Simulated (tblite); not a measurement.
# Geometry relaxation of C₅H₉Ge (part 2 of 2)

The same run, continued: C₅H₉Ge, multiplicity 2; GFN2-xTB geometry optimisation, gas phase (tblite 0.8.0). It belongs to a series of runs on one base structure; here: H removed from sp3 C.

Geometry of the input (Å):
```
C  2.2267  -0.2920  0.2071
C  1.6639  0.4509  -0.7679
Ge -0.2316  0.6505  -0.8790
C  -1.2020  -0.9741  -0.5095
C  -1.7120  -0.5256  0.8718
C  -1.0922  0.8697  0.8415
H  3.2972  -0.3924  0.2592
H  1.6068  -0.7837  0.9520
H  2.3063  0.9354  -1.4884
H  -0.8358  1.5184  -2.0194
H  -2.0413  -1.1381  -1.2145
H  -0.5247  -1.8601  -0.4290
H  -1.2567  -1.1360  1.6801
H  -0.3397  1.0162  1.6538
H  -1.8693  1.6690  0.8203
```

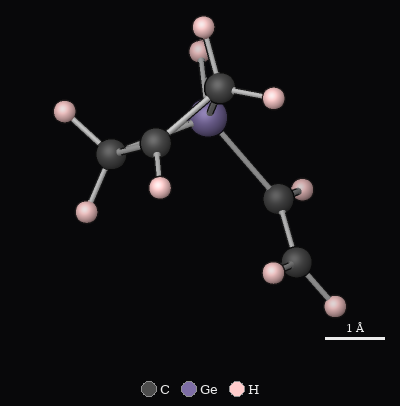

Fig. 1: The geometry at step 53 of the log (ball-and-stick view, seen at a tilt).

### Trajectory as extended XYZ, continued
```
15
Properties=species:S:1:pos:R:3:forces:R:3 step=33 energy=-463.94541
C     2.3651   -0.2704    0.1714    0.0000   0.0130  -0.0240
C     1.7516    0.4405   -0.7595    0.0060  -0.0100   0.0260
Ge   -0.2102    0.6453   -0.8721    0.0340  -0.0240   0.0050
C    -1.2790   -1.0340   -0.5077    0.0230   0.0130  -0.0120
C    -1.4063   -0.5610    0.8936   -0.0360   0.0290  -0.0580
C    -1.1573    0.9029    0.8948    0.0060  -0.0220   0.0090
H     3.4413   -0.3649    0.2072   -0.0180  -0.0060   0.0140
H     1.8218   -0.7944    0.9437   -0.0270   0.0340  -0.0450
H     2.3360    0.9500   -1.5136   -0.0120   0.0030  -0.0100
H    -0.5779    1.5474   -2.0823    0.0220  -0.0070   0.0080
H    -2.2228   -1.0239   -1.0599   -0.0360   0.0310   0.0150
H    -0.8402   -2.0228   -0.6354    0.0120  -0.0500   0.0580
H    -1.3276   -1.1954    1.7592    0.0480   0.0300  -0.0320
H    -0.6328    1.2912    1.7664    0.0240  -0.0320   0.0770
H    -2.0662    1.4974    0.7721   -0.0470  -0.0030  -0.0320
15
Properties=species:S:1:pos:R:3:forces:R:3 step=35 energy=-463.94768
C     2.3776   -0.2717    0.1725    0.0230  -0.0160   0.0120
C     1.7558    0.4367   -0.7531    0.0170   0.0040  -0.0120
Ge   -0.2039    0.6390   -0.8665   -0.0650   0.0130   0.0110
C    -1.2902   -1.0330   -0.5092    0.0280   0.0090  -0.0360
C    -1.4181   -0.5581    0.8893   -0.0430  -0.0090   0.0190
C    -1.1692    0.9035    0.8952    0.0270   0.0360  -0.0250
H     3.4533   -0.3611    0.2006    0.0310  -0.0030   0.0080
H     1.8478   -0.8004    0.9494   -0.0700   0.0240  -0.0250
H     2.3355    0.9468   -1.5098   -0.0060   0.0180  -0.0240
H    -0.5794    1.5431   -2.0759    0.0390  -0.0040  -0.0020
H    -2.2333   -1.0080   -1.0633    0.0060   0.0160   0.0050
H    -0.8595   -2.0266   -0.6306   -0.0180  -0.0300   0.0370
H    -1.2909   -1.1902    1.7494    0.0390  -0.0120   0.0130
H    -0.6522    1.2904    1.7731   -0.0140  -0.0350   0.0420
H    -2.0776    1.4975    0.7569    0.0050  -0.0100  -0.0230
15
Properties=species:S:1:pos:R:3:forces:R:3 step=37 energy=-463.94908
C     2.3847   -0.2729    0.1734    0.0130  -0.0060   0.0040
C     1.7588    0.4348   -0.7499    0.0020   0.0150  -0.0350
Ge   -0.2027    0.6357   -0.8622   -0.0190   0.0240   0.0010
C    -1.2947   -1.0318   -0.5109   -0.0080  -0.0120   0.0070
C    -1.4306   -0.5563    0.8874    0.0050  -0.0140   0.0330
C    -1.1742    0.9044    0.8943    0.0000   0.0190   0.0000
H     3.4605   -0.3593    0.1976    0.0350  -0.0100   0.0150
H     1.8565   -0.8020    0.9507   -0.0610   0.0180  -0.0170
H     2.3333    0.9466   -1.5098   -0.0030   0.0110  -0.0100
H    -0.5774    1.5395   -2.0713    0.0330   0.0040  -0.0130
H    -2.2375   -0.9963   -1.0645    0.0260  -0.0130  -0.0210
H    -0.8700   -2.0294   -0.6236   -0.0390  -0.0060   0.0040
H    -1.2658   -1.1863    1.7426    0.0280  -0.0280   0.0290
H    -0.6629    1.2853    1.7790   -0.0420  -0.0160   0.0040
H    -2.0824    1.4962    0.7452    0.0310   0.0140  -0.0020
15
Properties=species:S:1:pos:R:3:forces:R:3 step=39 energy=-463.95026
C     2.3889   -0.2722    0.1717   -0.0160   0.0180  -0.0240
C     1.7630    0.4360   -0.7523   -0.0090  -0.0030  -0.0040
Ge   -0.2029    0.6355   -0.8599    0.0670   0.0000  -0.0060
C    -1.2969   -1.0320   -0.5105   -0.0220  -0.0010   0.0600
C    -1.4335   -0.5566    0.8886    0.0300  -0.0200   0.0290
C    -1.1761    0.9051    0.8943   -0.0250  -0.0550   0.0260
H     3.4656   -0.3601    0.1988   -0.0130  -0.0110   0.0170
H     1.8523   -0.7986    0.9461   -0.0180   0.0160  -0.0190
H     2.3353    0.9490   -1.5134   -0.0070   0.0040   0.0000
H    -0.5666    1.5382   -2.0711    0.0090   0.0170  -0.0250
H    -2.2404   -0.9906   -1.0614    0.0180  -0.0170  -0.0430
H    -0.8796   -2.0328   -0.6196   -0.0280  -0.0010  -0.0160
H    -1.2552   -1.1868    1.7422    0.0190  -0.0060   0.0070
H    -0.6728    1.2821    1.7843   -0.0240   0.0150  -0.0010
H    -2.0855    1.4918    0.7402    0.0170   0.0450  -0.0020
15
Properties=species:S:1:pos:R:3:forces:R:3 step=42 energy=-463.95192
C     2.3910   -0.2694    0.1671   -0.0180   0.0000   0.0050
C     1.7680    0.4387   -0.7581    0.0130   0.0030  -0.0010
Ge   -0.1970    0.6356   -0.8583   -0.0110  -0.0300   0.0100
C    -1.3009   -1.0340   -0.5046    0.0110   0.0090   0.0060
C    -1.4298   -0.5594    0.8932   -0.0190  -0.0110   0.0030
C    -1.1801    0.9015    0.8985    0.0010  -0.0280   0.0070
H     3.4677   -0.3636    0.2043   -0.0480  -0.0020   0.0040
H     1.8407   -0.7902    0.9356    0.0180  -0.0050   0.0050
H     2.3377    0.9533   -1.5192    0.0090   0.0090  -0.0140
H    -0.5501    1.5398   -2.0759   -0.0060   0.0120  -0.0130
H    -2.2405   -0.9883   -1.0616    0.0000   0.0190  -0.0160
H    -0.8940   -2.0382   -0.6166    0.0120  -0.0140  -0.0100
H    -1.2443   -1.1896    1.7450    0.0220  -0.0050   0.0120
H    -0.6869    1.2803    1.7922    0.0160   0.0300   0.0180
H    -2.0859    1.4915    0.7364   -0.0020   0.0130  -0.0160
15
Properties=species:S:1:pos:R:3:forces:R:3 step=44 energy=-463.95235
C     2.3954   -0.2703    0.1679   -0.0130  -0.0010   0.0060
C     1.7696    0.4368   -0.7556    0.0010   0.0150  -0.0190
Ge   -0.1953    0.6325   -0.8553   -0.0270  -0.0070   0.0030
C    -1.3051   -1.0340   -0.5031    0.0010  -0.0130  -0.0180
C    -1.4355   -0.5605    0.8946   -0.0040  -0.0110   0.0130
C    -1.1849    0.8996    0.8999    0.0050   0.0210   0.0060
H     3.4715   -0.3620    0.2017   -0.0140  -0.0050   0.0070
H     1.8499   -0.7926    0.9382    0.0010  -0.0090   0.0110
H     2.3352    0.9532   -1.5188    0.0170   0.0030  -0.0070
H    -0.5494    1.5393   -2.0751    0.0010  -0.0020   0.0030
H    -2.2416   -0.9799   -1.0652    0.0050   0.0140   0.0010
H    -0.9033   -2.0403   -0.6167    0.0060  -0.0030  -0.0050
H    -1.2274   -1.1889    1.7431    0.0130  -0.0050   0.0040
H    -0.6959    1.2823    1.7950    0.0010   0.0120   0.0010
H    -2.0875    1.4927    0.7275    0.0080  -0.0080  -0.0050
15
Properties=species:S:1:pos:R:3:forces:R:3 step=46 energy=-463.95250
C     2.3948   -0.2701    0.1679   -0.0090   0.0030  -0.0030
C     1.7703    0.4374   -0.7565   -0.0130   0.0060  -0.0070
Ge   -0.1961    0.6313   -0.8544    0.0040   0.0080  -0.0070
C    -1.3057   -1.0346   -0.5027   -0.0010  -0.0030   0.0010
C    -1.4372   -0.5615    0.8958    0.0080   0.0080  -0.0080
C    -1.1855    0.8991    0.9008    0.0050   0.0040  -0.0010
H     3.4705   -0.3623    0.2021   -0.0010  -0.0040   0.0060
H     1.8505   -0.7930    0.9387   -0.0070  -0.0020   0.0030
H     2.3362    0.9539   -1.5198    0.0100  -0.0040   0.0040
H    -0.5483    1.5392   -2.0752   -0.0040  -0.0070   0.0090
H    -2.2412   -0.9772   -1.0657   -0.0040   0.0060  -0.0010
H    -0.9048   -2.0409   -0.6171    0.0030  -0.0050  -0.0050
H    -1.2231   -1.1891    1.7431    0.0120  -0.0110   0.0100
H    -0.6976    1.2835    1.7958    0.0000   0.0060   0.0010
H    -2.0871    1.4922    0.7253   -0.0040  -0.0040  -0.0020
15
Properties=species:S:1:pos:R:3:forces:R:3 step=49 energy=-463.95261
C     2.3898   -0.2689    0.1670    0.0000  -0.0040   0.0040
C     1.7693    0.4396   -0.7595    0.0040  -0.0070   0.0100
Ge   -0.1967    0.6322   -0.8560    0.0040   0.0020   0.0000
C    -1.3038   -1.0354   -0.5026    0.0050   0.0070   0.0030
C    -1.4352   -0.5616    0.8960    0.0110  -0.0020   0.0020
C    -1.1830    0.8992    0.9013    0.0030  -0.0050  -0.0060
H     3.4653   -0.3645    0.2056   -0.0040   0.0020  -0.0020
H     1.8430   -0.7912    0.9367   -0.0120   0.0040  -0.0040
H     2.3393    0.9545   -1.5210   -0.0020  -0.0040   0.0060
H    -0.5485    1.5392   -2.0753   -0.0110   0.0010   0.0000
H    -2.2393   -0.9795   -1.0658   -0.0010   0.0010   0.0050
H    -0.9005   -2.0411   -0.6166   -0.0030   0.0020  -0.0040
H    -1.2253   -1.1902    1.7445    0.0090   0.0050  -0.0090
H    -0.6939    1.2832    1.7960    0.0010   0.0030  -0.0030
H    -2.0849    1.4925    0.7279   -0.0040  -0.0040  -0.0020
15
Properties=species:S:1:pos:R:3:forces:R:3 step=51 energy=-463.95271
C     2.3860   -0.2689    0.1672    0.0030  -0.0090   0.0120
C     1.7680    0.4403   -0.7602    0.0130  -0.0020   0.0030
Ge   -0.1967    0.6334   -0.8574   -0.0080  -0.0080   0.0090
C    -1.3020   -1.0353   -0.5027    0.0040   0.0010  -0.0130
C    -1.4334   -0.5613    0.8957    0.0090  -0.0120   0.0110
C    -1.1808    0.8994    0.9008   -0.0040   0.0080   0.0030
H     3.4612   -0.3657    0.2078   -0.0010   0.0010  -0.0010
H     1.8369   -0.7902    0.9358   -0.0120   0.0010   0.0000
H     2.3409    0.9538   -1.5204   -0.0050   0.0000   0.0010
H    -0.5522    1.5388   -2.0746   -0.0110   0.0090  -0.0100
H    -2.2377   -0.9811   -1.0666    0.0080  -0.0010   0.0140
H    -0.8971   -2.0409   -0.6164   -0.0080   0.0120  -0.0040
H    -1.2238   -1.1904    1.7441    0.0070   0.0110  -0.0130
H    -0.6906    1.2829    1.7955   -0.0020   0.0010  -0.0110
H    -2.0832    1.4932    0.7293    0.0050  -0.0110   0.0000
15
Properties=species:S:1:pos:R:3:forces:R:3 step=53 energy=-463.95295
C     2.3814   -0.2701    0.1691    0.0040  -0.0080   0.0120
C     1.7676    0.4401   -0.7599    0.0110   0.0060  -0.0100
Ge   -0.1964    0.6345   -0.8581   -0.0150  -0.0150   0.0070
C    -1.3005   -1.0346   -0.5028    0.0020  -0.0070  -0.0260
C    -1.4286   -0.5616    0.8961    0.0060  -0.0110   0.0050
C    -1.1790    0.8997    0.8998   -0.0130   0.0170   0.0150
H     3.4562   -0.3672    0.2105    0.0080  -0.0110   0.0120
H     1.8281   -0.7897    0.9357   -0.0030  -0.0050   0.0080
H     2.3447    0.9516   -1.5179   -0.0110   0.0060  -0.0070
H    -0.5598    1.5379   -2.0728   -0.0060   0.0170  -0.0220
H    -2.2368   -0.9779   -1.0660    0.0110  -0.0010   0.0230
H    -0.8978   -2.0410   -0.6188   -0.0080   0.0200  -0.0010
H    -1.2098   -1.1906    1.7420    0.0070   0.0090  -0.0020
H    -0.6905    1.2860    1.7944   -0.0030  -0.0030  -0.0160
H    -2.0832    1.4909    0.7269    0.0110  -0.0150   0.0030
15
Properties=species:S:1:pos:R:3:forces:R:3 step=56 energy=-463.95328
C     2.3802   -0.2719    0.1717    0.0010   0.0050  -0.0060
C     1.7702    0.4395   -0.7591   -0.0090  -0.0030   0.0030
Ge   -0.1955    0.6338   -0.8574    0.0000   0.0140  -0.0190
C    -1.3013   -1.0336   -0.5029   -0.0010   0.0050   0.0090
C    -1.4201   -0.5640    0.8982    0.0020   0.0070  -0.0090
C    -1.1808    0.8991    0.8999   -0.0010  -0.0120  -0.0060
H     3.4550   -0.3695    0.2138    0.0010  -0.0200   0.0260
H     1.8224   -0.7899    0.9365    0.0140  -0.0030   0.0040
H     2.3493    0.9500   -1.5163   -0.0140   0.0070  -0.0060
H    -0.5635    1.5385   -2.0734    0.0010   0.0100  -0.0140
H    -2.2399   -0.9665   -1.0592   -0.0130   0.0020   0.0040
H    -0.9081   -2.0417   -0.6259    0.0120  -0.0020   0.0010
H    -1.1848   -1.1913    1.7403    0.0110  -0.0030   0.0100
H    -0.6992    1.2946    1.7932    0.0070  -0.0080   0.0020
H    -2.0882    1.4810    0.7185   -0.0110   0.0020   0.0000
15
Properties=species:S:1:pos:R:3:forces:R:3 step=58 energy=-463.95356
C     2.3773   -0.2726    0.1731   -0.0010   0.0040  -0.0060
C     1.7710    0.4398   -0.7598   -0.0070  -0.0120   0.0150
Ge   -0.1957    0.6349   -0.8597    0.0010   0.0290  -0.0190
C    -1.3002   -1.0328   -0.5032   -0.0060   0.0080   0.0300
C    -1.4118   -0.5657    0.8990    0.0010   0.0070   0.0030
C    -1.1810    0.8982    0.9000    0.0150  -0.0160  -0.0250
H     3.4519   -0.3748    0.2213   -0.0120  -0.0070   0.0110
H     1.8157   -0.7893    0.9364    0.0130   0.0020  -0.0030
H     2.3506    0.9503   -1.5167   -0.0100   0.0000   0.0020
H    -0.5662    1.5414   -2.0771    0.0080   0.0010  -0.0050
H    -2.2420   -0.9611   -1.0524   -0.0220  -0.0010  -0.0120
H    -0.9108   -2.0413   -0.6303    0.0200  -0.0160  -0.0040
H    -1.1707   -1.1917    1.7406    0.0120  -0.0020  -0.0010
H    -0.7013    1.2987    1.7916    0.0070  -0.0070   0.0110
H    -2.0912    1.4739    0.7154   -0.0180   0.0110   0.0020
15
Properties=species:S:1:pos:R:3:forces:R:3 step=60 energy=-463.95385
C     2.3691   -0.2736    0.1754   -0.0040  -0.0040   0.0040
C     1.7694    0.4403   -0.7606   -0.0010  -0.0040   0.0080
Ge   -0.1973    0.6392   -0.8651   -0.0040   0.0100   0.0000
C    -1.2966   -1.0320   -0.5037   -0.0090  -0.0040   0.0120
C    -1.4021   -0.5662    0.8987    0.0000  -0.0020   0.0140
C    -1.1776    0.8981    0.8984    0.0100   0.0050  -0.0140
H     3.4426   -0.3829    0.2331   -0.0110   0.0090  -0.0110
H     1.8018   -0.7879    0.9358   -0.0010   0.0000   0.0010
H     2.3520    0.9498   -1.5159   -0.0040  -0.0050   0.0070
H    -0.5761    1.5449   -2.0812    0.0180   0.0010  -0.0050
H    -2.2417   -0.9605   -1.0481   -0.0100  -0.0070  -0.0070
H    -0.9056   -2.0399   -0.6334    0.0110  -0.0050  -0.0070
H    -1.1552   -1.1914    1.7397    0.0110   0.0040  -0.0110
H    -0.6962    1.2998    1.7889    0.0010  -0.0030   0.0020
H    -2.0911    1.4703    0.7164   -0.0060   0.0040   0.0080
15
Properties=species:S:1:pos:R:3:forces:R:3 step=63 energy=-463.95401
C     2.3648   -0.2749    0.1772   -0.0070   0.0000   0.0020
C     1.7678    0.4399   -0.7596   -0.0110   0.0050  -0.0020
Ge   -0.1988    0.6415   -0.8672   -0.0040  -0.0160   0.0000
C    -1.2964   -1.0323   -0.5034    0.0010  -0.0010  -0.0170
C    -1.4000   -0.5655    0.8987    0.0000   0.0010  -0.0110
C    -1.1756    0.8993    0.8966   -0.0130   0.0030   0.0160
H     3.4377   -0.3850    0.2363    0.0030   0.0060  -0.0090
H     1.7959   -0.7880    0.9368   -0.0070  -0.0050   0.0080
H     2.3524    0.9483   -1.5139   -0.0020  -0.0030   0.0040
H    -0.5807    1.5462   -2.0828    0.0210   0.0050  -0.0060
H    -2.2416   -0.9622   -1.0491    0.0040  -0.0100   0.0100
H    -0.9018   -2.0394   -0.6343   -0.0040   0.0130   0.0000
H    -1.1441   -1.1902    1.7368    0.0100   0.0010   0.0050
H    -0.6936    1.2990    1.7879    0.0030   0.0040  -0.0080
H    -2.0904    1.4713    0.7181    0.0040  -0.0030   0.0080
15
Properties=species:S:1:pos:R:3:forces:R:3 step=65 energy=-463.95431
C     2.3590   -0.2771    0.1805   -0.0060   0.0110  -0.0070
C     1.7652    0.4392   -0.7573   -0.0230  -0.0030   0.0020
Ge   -0.2013    0.6432   -0.8700   -0.0050  -0.0170  -0.0100
C    -1.2984   -1.0327   -0.5032    0.0190   0.0190  -0.0250
C    -1.3933   -0.5657    0.8995    0.0020   0.0070  -0.0390
C    -1.1755    0.9005    0.8952   -0.0250  -0.0250   0.0280
H     3.4318   -0.3874    0.2399    0.0030  -0.0020  -0.0010
H     1.7883   -0.7893    0.9397   -0.0010  -0.0010   0.0000
H     2.3520    0.9462   -1.5110    0.0000  -0.0040   0.0060
H    -0.5781    1.5503   -2.0888    0.0210   0.0000   0.0040
H    -2.2457   -0.9614   -1.0448    0.0060  -0.0110   0.0150
H    -0.9013   -2.0382   -0.6395   -0.0140   0.0140   0.0110
H    -1.1189   -1.1883    1.7329    0.0100  -0.0060   0.0200
H    -0.6946    1.3017    1.7860    0.0130   0.0130  -0.0060
H    -2.0937    1.4671    0.7189    0.0010   0.0030   0.0010
15
Properties=species:S:1:pos:R:3:forces:R:3 step=67 energy=-463.95481
C     2.3448   -0.2802    0.1861   -0.0010   0.0170  -0.0120
C     1.7578    0.4387   -0.7543   -0.0200  -0.0180   0.0050
Ge   -0.2067    0.6467   -0.8777   -0.0110   0.0110  -0.0070
C    -1.2980   -1.0321   -0.5045    0.0250   0.0280  -0.0100
C    -1.3757   -0.5672    0.8999    0.0010   0.0060  -0.0350
C    -1.1746    0.9010    0.8940   -0.0150  -0.0370   0.0140
H     3.4175   -0.3934    0.2486   -0.0080  -0.0050   0.0080
H     1.7690   -0.7904    0.9435    0.0120   0.0070  -0.0140
H     2.3495    0.9430   -1.5061    0.0010  -0.0060   0.0120
H    -0.5685    1.5592   -2.1018    0.0130  -0.0090   0.0150
H    -2.2524   -0.9622   -1.0324    0.0020  -0.0080   0.0040
H    -0.8973   -2.0343   -0.6497   -0.0150  -0.0010   0.0150
H    -1.0789   -1.1858    1.7287    0.0070  -0.0110   0.0130
H    -0.6917    1.3078    1.7809    0.0170   0.0160  -0.0020
H    -2.0993    1.4572    0.7228   -0.0070   0.0090  -0.0060
15
Properties=species:S:1:pos:R:3:forces:R:3 step=70 energy=-463.95511
C     2.3348   -0.2805    0.1882    0.0000  -0.0020   0.0020
C     1.7510    0.4380   -0.7540    0.0000  -0.0040  -0.0090
Ge   -0.2108    0.6503   -0.8825   -0.0010   0.0160   0.0150
C    -1.2939   -1.0302   -0.5070   -0.0030  -0.0050   0.0040
C    -1.3657   -0.5681    0.8985    0.0030  -0.0140   0.0260
C    -1.1729    0.9001    0.8944    0.0030   0.0110  -0.0050
H     3.4068   -0.3969    0.2541   -0.0020   0.0010   0.0050
H     1.7559   -0.7895    0.9435    0.0040  -0.0010  -0.0010
H     2.3477    0.9409   -1.5026   -0.0020   0.0000   0.0010
H    -0.5636    1.5626   -2.1066    0.0010  -0.0010  -0.0010
H    -2.2530   -0.9662   -1.0272    0.0020  -0.0020  -0.0030
H    -0.8921   -2.0318   -0.6526   -0.0010  -0.0050   0.0020
H    -1.0643   -1.1858    1.7280   -0.0060   0.0060  -0.0290
H    -0.6845    1.3107    1.7771    0.0020   0.0030  -0.0080
H    -2.0999    1.4543    0.7268   -0.0010  -0.0040   0.0020
15
Properties=species:S:1:pos:R:3:forces:R:3 step=72 energy=-463.95516
C     2.3349   -0.2804    0.1881    0.0000  -0.0010  -0.0010
C     1.7507    0.4376   -0.7544    0.0000   0.0000  -0.0030
Ge   -0.2111    0.6513   -0.8816    0.0030   0.0000   0.0040
C    -1.2937   -1.0304   -0.5069   -0.0010  -0.0010  -0.0010
C    -1.3666   -0.5680    0.8986   -0.0020   0.0030  -0.0030
C    -1.1726    0.9004    0.8942   -0.0030   0.0040   0.0030
H     3.4068   -0.3966    0.2540    0.0020   0.0010   0.0030
H     1.7566   -0.7896    0.9434   -0.0010  -0.0030   0.0020
H     2.3477    0.9408   -1.5024   -0.0020   0.0010  -0.0030
H    -0.5642    1.5622   -2.1062    0.0010   0.0010  -0.0010
H    -2.2524   -0.9671   -1.0280    0.0030   0.0000   0.0000
H    -0.8917   -2.0321   -0.6521   -0.0020   0.0020   0.0040
H    -1.0658   -1.1860    1.7271    0.0010  -0.0060  -0.0030
H    -0.6837    1.3107    1.7767    0.0030   0.0040  -0.0050
H    -2.0995    1.4550    0.7273   -0.0020  -0.0030   0.0020
```

### Key numbers

```json
{"quantity": "outcome", "value": "converged"}
{"quantity": "total energy", "value": "−463.9552 eV"}
{"quantity": "hardware", "value": "1 CPU thread, shared host"}
{"quantity": "peak memory", "value": "0.18 GiB"}
```

Time and hardware: the GFN2-xTB geometry optimisation behind this (15 atoms in its input) took 0.33 s on one thread of Arm Neoverse V2. The machine was shared with other jobs.
